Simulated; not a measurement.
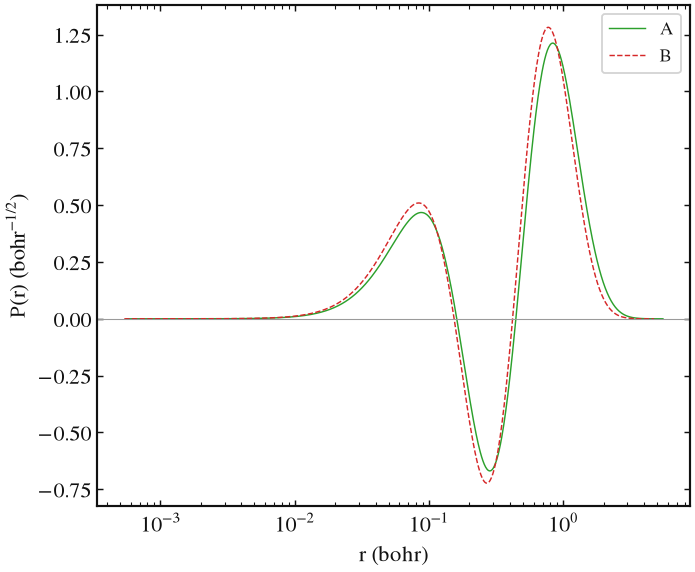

Two nuclei with the same 85 electrons, [Xe] 4f14 5d10 6s2 6p5 (high spin), were computed: Np⁸⁺; Th⁵⁺. Method: scalar-relativistic Kohn-Sham, LDA (Slater exchange, Perdew-Wang correlation), spin-polarised, spherical densities, finite nucleus; computed with the in-house radial solver.

The plot shows P(r) = r R(r) of the 5d down orbital in both runs (large components where relativistic).

### Assign A and B.

A is Th⁵⁺ (⟨r⟩ = 0.925 bohr, eigenvalue −138.2 eV); B is Np⁸⁺ (⟨r⟩ = 0.841 bohr, eigenvalue −215.7 eV). The larger nuclear charge pulls the orbital in.

Of two timed runs behind this, the shorter took 0.29 s of wall time and the longer 0.3 s, on one thread (processor not recorded).
